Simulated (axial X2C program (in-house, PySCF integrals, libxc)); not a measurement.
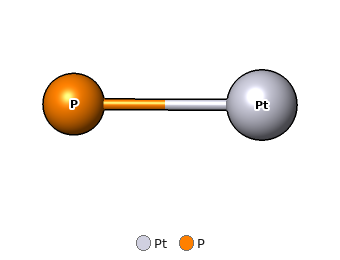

Figure 1. The molecule at the reference distance of 1.995 Å.

## Relativistic diatomic calculation for PtP⁺

PtP⁺. The reference is closed-shell PtP⁺; the roots are vertical excitation energies. The distance is the PBE0 minimum at charge 1. Computed at this level: EOM-EE-CCSD, two-component X2C with atomic mean-field Coulomb and Gaunt terms, Pt dyall-acv3z, P dyall-av3z (cores contracted) (axial X2C program (in-house, PySCF integrals, libxc)).

**Input**
```
{"zs": [78, 15], "q": 1, "bas": ["dyall-acv3z", "dyall-av3z"], "r0": 2.14, "eom": "ee", "thr": -2.0, "nmax": 88}
```

The line is the task of a batch: nuclear charges, charge, bases, a first guess of the distance and further settings. This report covers the levels named above. The log is that of the reference distance 1.995 Å.

The run was one of a batch that the task file lists, launched with:
```bash
python <driver script> task.json out
```

**Output**
```
two-component X2C + atomic mean field  HF
basis functions 249  fitting functions 1245  grid points 5076
iter        total energy     max residual
   1     -18752.996641073     8.13e-01
   2     -18753.041957503     1.66e-02
   3     -18753.042579922     2.15e-02
   4     -18753.046365783     2.80e-03
   5     -18753.047000805     1.64e-03
   6     -18753.047223426     7.91e-04
   7     -18753.047406894     3.37e-04
   8     -18753.047446657     2.61e-04
   9     -18753.047464410     2.11e-04
  10     -18753.047484276     1.47e-04
  11     -18753.047499601     8.80e-05
  12     -18753.047506718     6.64e-05
  13     -18753.047512880     6.71e-05
  14     -18753.047519215     4.13e-05
  15     -18753.047521015     3.01e-05
  16     -18753.047521742     1.45e-05
  17     -18753.047521909     3.28e-06
  18     -18753.047521917     2.32e-06
  19     -18753.047521918     9.46e-07
converged
one-electron -26302.29222954  Coulomb 7634.05937277  exact exchange -378.22062775  xc functional 0.00000000  nuclear repulsion 310.34452971  atomic mean-field constant -16.93856711
correlated 14  virtual 312  natural virtual 88  E(MP2) -0.533725975  MP2 remainder -0.089295749
iter   CCSD correlation   residual
   1     -0.378939501   3.17e-01
   2     -0.405885464   1.76e-01
   3     -0.412260429   5.16e-02
   4     -0.413793116   2.98e-02
   5     -0.414461887   1.49e-02
   6     -0.414712436   8.29e-03
   7     -0.414710281   5.71e-03
   8     -0.414802617   4.22e-03
   9     -0.414872590   2.85e-03
  10     -0.414880012   1.46e-03
  11     -0.414883034   6.92e-04
  12     -0.414875976   3.95e-04
  13     -0.414877731   2.52e-04
  14     -0.414881027   1.43e-04
  15     -0.414880533   6.60e-05
  16     -0.414881608   3.13e-05
  17     -0.414881329   1.41e-05
  18     -0.414881519   8.10e-06
  19     -0.414881382   5.52e-06
  20     -0.414881458   3.90e-06
  21     -0.414881405   2.95e-06
  22     -0.414881399   2.11e-06
(T) -0.023581634621001112  T1 0.0707  D1 0.1629  max T2 0.064
EOM-EE-CCSD roots
2*Omega      energy/Eh   energy/eV  one-particle weight
    0       0.03374199      0.9182      0.944
    0       0.04014269      1.0923      0.938
    0       0.09781528      2.6617      0.925
    0       0.10703669      2.9126      0.906
    0       0.12299786      3.3469      0.928
    2       0.03674973      1.0000      0.942
    2       0.05297558      1.4415      0.936
    2       0.07702998      2.0961      0.906
    2       0.09470372      2.5770      0.921
    4       0.04220822      1.1485      0.935
    4       0.06481772      1.7638      0.915
    4       0.09414821      2.5619      0.913
    6       0.06324277      1.7209      0.907
```

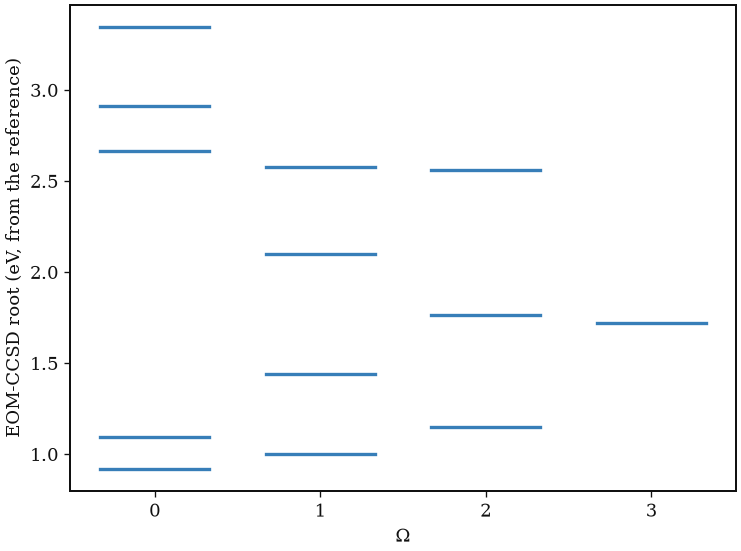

Figure 2. EOM-CCSD roots by Ω at 2.00 Å. The lowest has Ω = 0 and lies at 0.918 eV, with one-particle weight 0.94.

**Key numbers**

- outcome: converged
- HF energy of the reference PtP⁺: −18753.04752 hartree
- MP2 energy of the reference PtP⁺: −18753.58125 hartree
- CCSD energy of the reference PtP⁺ (with the MP2 share of the virtual spinors left out of the coupled-cluster step): −18753.55170 hartree
- CCSD(T) energy of the reference PtP⁺: −18753.57528 hartree
- T1 diagnostic (spinor form; for a closed shell √2 times the usual value): 0.071
- hardware: 1 thread of Arm Neoverse V2, 24 GiB of memory available, shared host
- wall time: 47 s
- peak memory: 0.89 GiB
